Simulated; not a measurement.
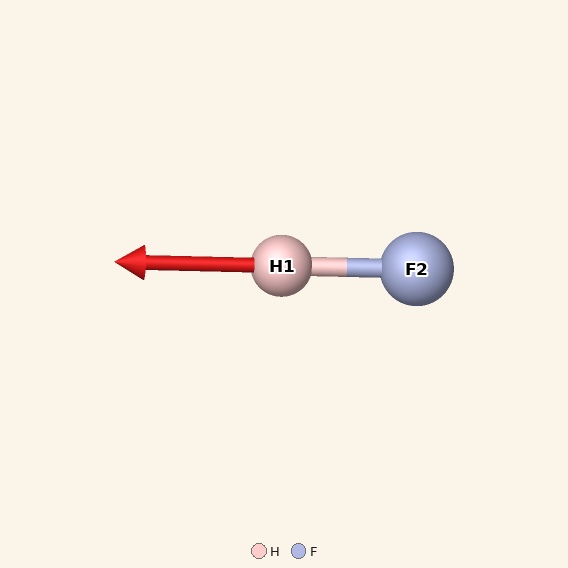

The arrows show one normal mode. Harmonic vibrations computed with RKS PBE0-D4/def2-TZVP at a stationary point of the same level.

> What kind of motion is it?

Mostly F–H stretching.

> At what wavenumber does it lie?

4154 cm⁻¹; it is mode 1 of 1 counted from the lowest.

The PBE0-D4/def2-TZVP vibrational analysis behind this (2 atoms in its input) needed 2.2 s on 4 threads of AMD EPYC 7R13. The host was shared, so the time is rough. The program was a development build.
